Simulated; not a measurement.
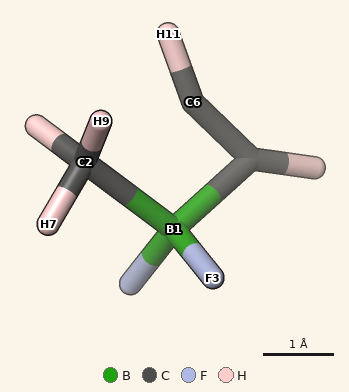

Starting structure of C₃H₅BF₂. Style: stick. Shown at a tilt.

The reaction that was planned forms B1–C5, C2–C6 and breaks B1–C2 (atoms numbered from 1 in input order).

All numbers below come from RKS PBE0-D4/def2-SVP.

Input file:
```yaml
crystal:
  periodic: [false, false, false]
  atoms:
    - {symbol: B, position_ang: [-0.464500, -0.612900, -0.415600]}
    - {symbol: C, position_ang: [0.912100, 0.469400, -0.627600]}
    - {symbol: F, position_ang: [-1.360700, -0.256700, -1.386700]}
    - {symbol: F, position_ang: [0.040000, -1.876400, -0.564100]}
    - {symbol: C, position_ang: [-1.116000, -0.403400, 1.106300]}
    - {symbol: C, position_ang: [-0.159300, 0.422000, 1.098800]}
    - {symbol: H, position_ang: [1.092400, 0.106600, -1.644100]}
    - {symbol: H, position_ang: [1.818200, 0.268100, -0.066700]}
    - {symbol: H, position_ang: [0.723200, 1.533800, -0.712700]}
    - {symbol: H, position_ang: [-1.920900, -0.822800, 1.653400]}
    - {symbol: H, position_ang: [0.435500, 1.172400, 1.559000]}
basis:
  gaussian: {orbitals: def2-SVP}
hamiltonian: {xc: pbe0, dispersion: d4}
relax: {f_tol: 0.04, max_steps: 150, escape_saddle: false, constraints: [{distance: [0, 4]}, {distance: [1, 5]}, {distance: [0, 1]}]}
```

Command:
```bash
dft run in.yaml --threads 8 --pin off --events-out ev --progress --plain --max-ram 19148MiB
```

Q: Where does the constrained relaxation end?

A: After 4 accepted moves (5 points after the start) the energy has fallen by 0.104 eV. Largest force component left free by the constraints: 0.89 eV/Å at the start, 0.033 eV/Å at the end. The line search rejected the trial step at point 4 of the run, counted from 0. H7 moves most after the best rigid fit: 0.17 Å. Largest moves by element: H 0.17 Å, F 0.06 Å, C 0.03 Å, B 0.01 Å. Among the contacts that change: C6–H11 1.062 → 1.087 Å, C5–H10 1.060 → 1.084 Å, C2–H8 1.085 → 1.096 Å, C2–H7 1.094 → 1.104 Å. Among the angles between lasting bonds that change: B1–C2–H7 92.1° → 81.7°, C6–C5–H10 146.8° → 144.3°, B1–C2–H8 118.4° → 120.7°.

The structure at the end:

```xyz
11

B    -0.4566   -0.6098   -0.4218
C     0.9141    0.4861   -0.5990
F    -1.3202   -0.2165   -1.4140
F     0.0981   -1.8556   -0.5799
C    -1.1297   -0.4211    1.0934
C    -0.1749    0.4164    1.1155
H     0.9573    0.0156   -1.5963
H     1.8656    0.2781   -0.0960
H     0.7556    1.5604   -0.7491
H    -1.9493   -0.8377    1.6683
H     0.4399    1.1841    1.5788
```

After the run, drawn alike:

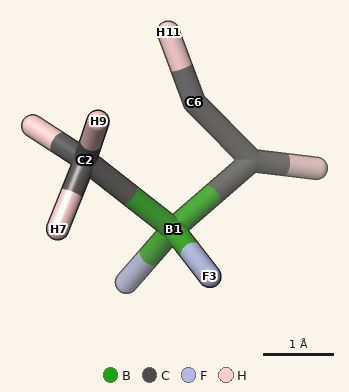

Timing: the PBE0-D4/def2-SVP run behind this (11 atoms in its input) needed 13 s of wall time on 8 threads of Intel Xeon Platinum 8259CL. The host was shared, and the program was a development build.
